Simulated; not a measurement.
# BH3SSi (SMILES B1[SiH2]S1): what the fields show

```xyz
6

B     0.3885   -0.1144    0.8211
S     1.3522   -1.0943   -0.2855
Si   -0.5749   -0.2729   -0.8468
H    -1.6128   -1.2974   -1.1070
H    -0.5079    0.7272   -1.9376
H     0.5558    0.2513    1.9349
```

Geometry: PBE0-D4/def2-TZVP.

Theory: isolated molecule in a Gaussian basis; Kohn-Sham density functional theory, functional PBE0.

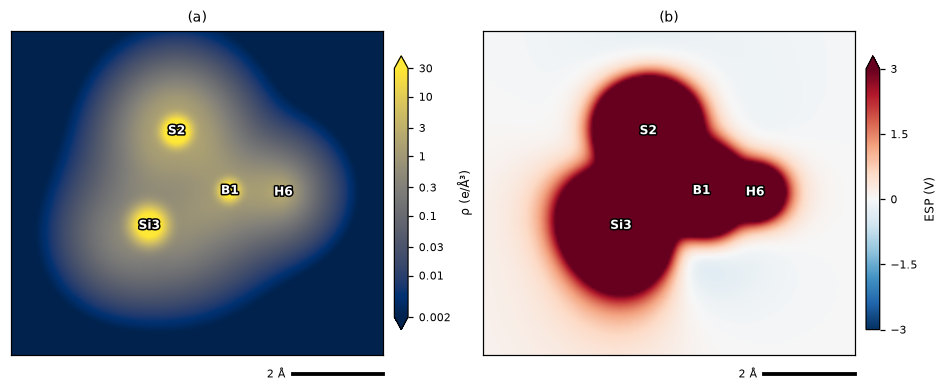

Figure 1. (a) total electron density; (b) molecular electrostatic potential on the plane of atoms Si3, B1 and H6.

Question: Interpret the plot.

Answer:
- The section cuts through B, S, Si and H sites.
- B–S (1.76 Å): the density is about 1.3 e/Å³ at the midpoint.
- Si–B (1.93 Å): the density is about 0.79 e/Å³ at the midpoint.
- Si–S (2.17 Å): ρ is about 0.73 e/Å³ halfway.
- B–H (1.18 Å): ρ is about 1.3 e/Å³ halfway.
- In this plane, outside the dense part of the molecule, the potential is most negative (−0.3 V) near H6.

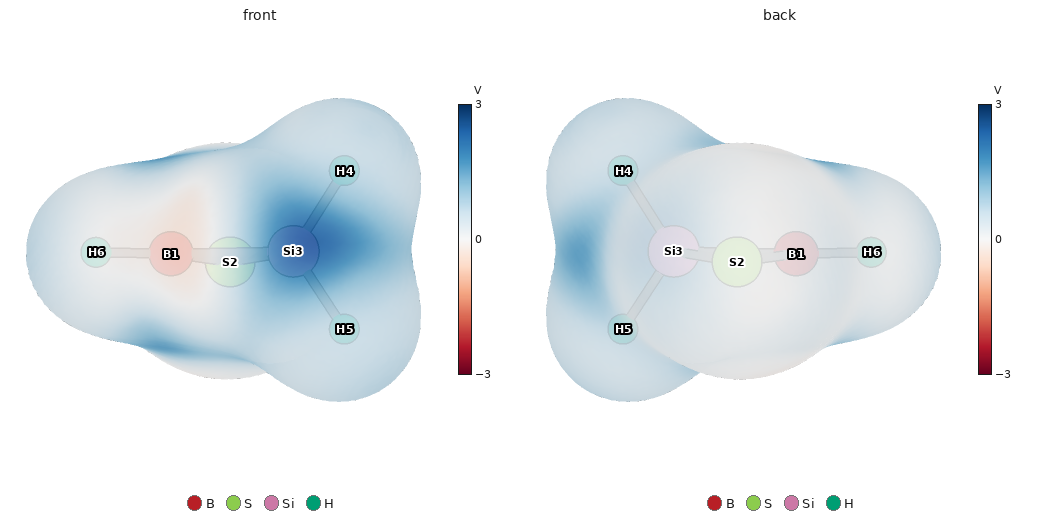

Figure 2. The molecular electrostatic potential painted on the density surface at 0.004 e/bohr³, seen from the front and from behind; red is negative and blue positive.

Question: Describe the electrostatic potential map.

Answer: The most negative region (about −0.3 V) lies over H6, the most positive (about +2.3 V) over Si3.

Question: What dipole moment does the calculation give?

Answer: Its dipole moment is 0.88 D.

Cost: the run behind this (6 atoms in its input) took 3.3 s of wall time on 2 threads of Arm Neoverse V1. Launch command: `dft run input.yaml --threads 2 --pin off --max-ram 4350MiB --events-out events.jsonl --progress --plain --runs-dir runs`. The host was shared, and the program was a development build.
